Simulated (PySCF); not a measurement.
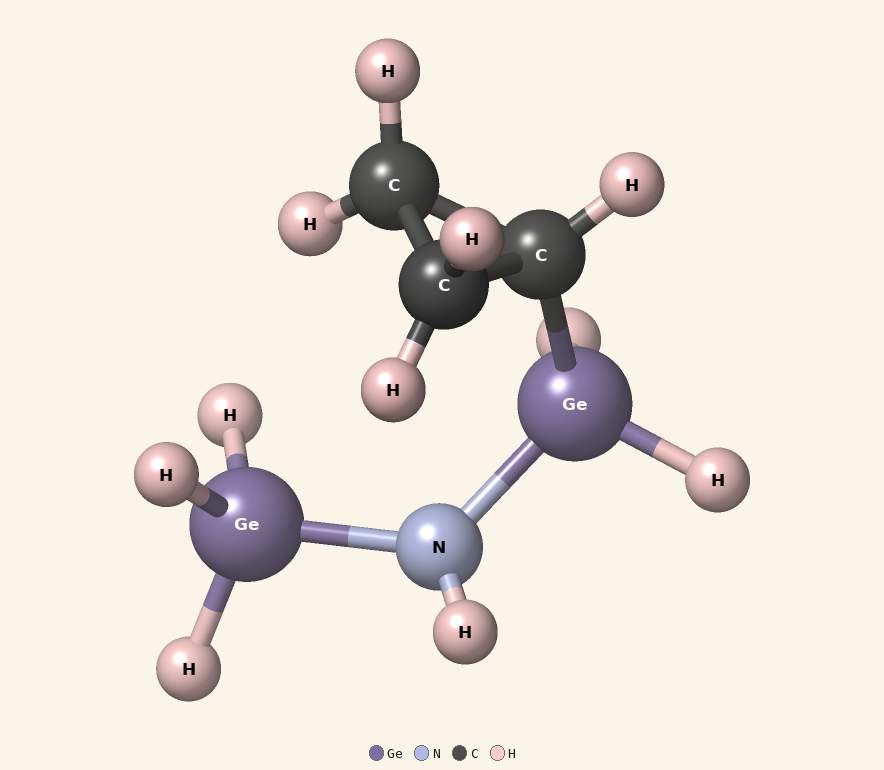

The geometry was computed by an optimisation with GFN2-xTB. No frequency run is at hand to confirm it as a minimum. Properties computed with ωB97X-D/def2-SVPD, gas phase (PySCF 2.14.0). Excitations: vertical, linear response.

What does the calculation give?

The species is C₃H₁₁Ge₂N (`[GeH3][NH][GeH2][CH]1CC1`).
- dipole moment: 1.07 D
- HOMO energy (Kohn–Sham orbital): −8.80 eV
- LUMO energy (Kohn–Sham orbital): 1.74 eV
- HOMO–LUMO gap: 10.54 eV
- mean static polarisability: 97.9 bohr³
- lowest vertical singlet excitation: 6.01 eV
- its oscillator strength: 0.011
- brightest of the 8 lowest singlets: 7.82 eV
- its oscillator strength: 0.05

The geometry is semi-empirical. Around Ge such bond lengths and angles can be off by a tenth of an ångström or more and by several degrees, and values that hang on the shape move with them.

The TDDFT wB97X-D/def2-SVPD run behind this (17 atoms in its input) took 78 s of wall time on one thread (processor not recorded).
